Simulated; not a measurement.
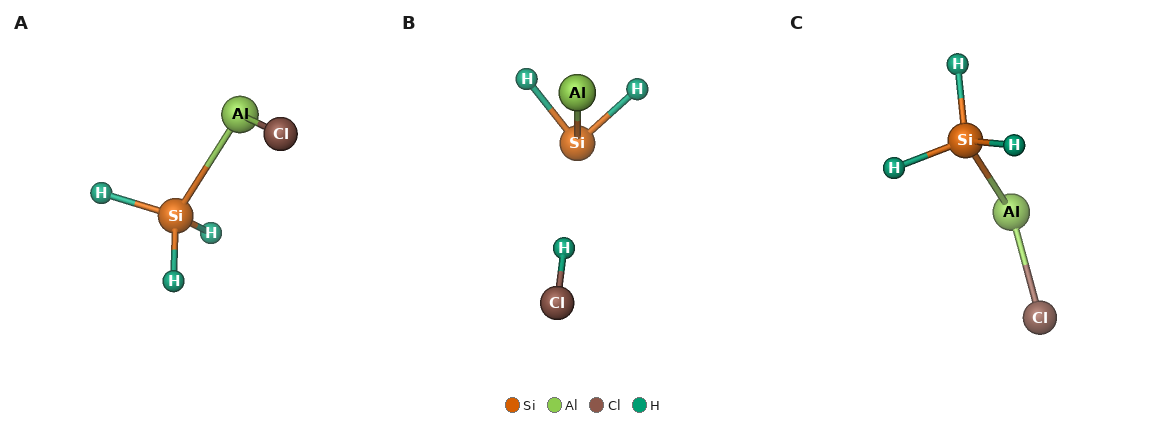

3 stationary structures of one formula. Charge 0, doublet. Geometries: PBE0-D4/def2-TZVP. Electronic energies: B3LYP-D4/def2-TZVPP, without zero-point energy. No frequency run is at hand to confirm each as a minimum.

### Which is lowest in energy, and by how much?

C is lowest; A lies 0.5 kJ/mol above it, B lies 241.2 kJ/mol above it (Cs).

Timing: 3 timed runs behind this (B3LYP-D4/def2-TZVPP; inputs of 6 atoms) took 4 to 4.8 s of wall time each, on 2 threads of Arm Neoverse V1. The hosts were shared with other jobs. The program was a development build.
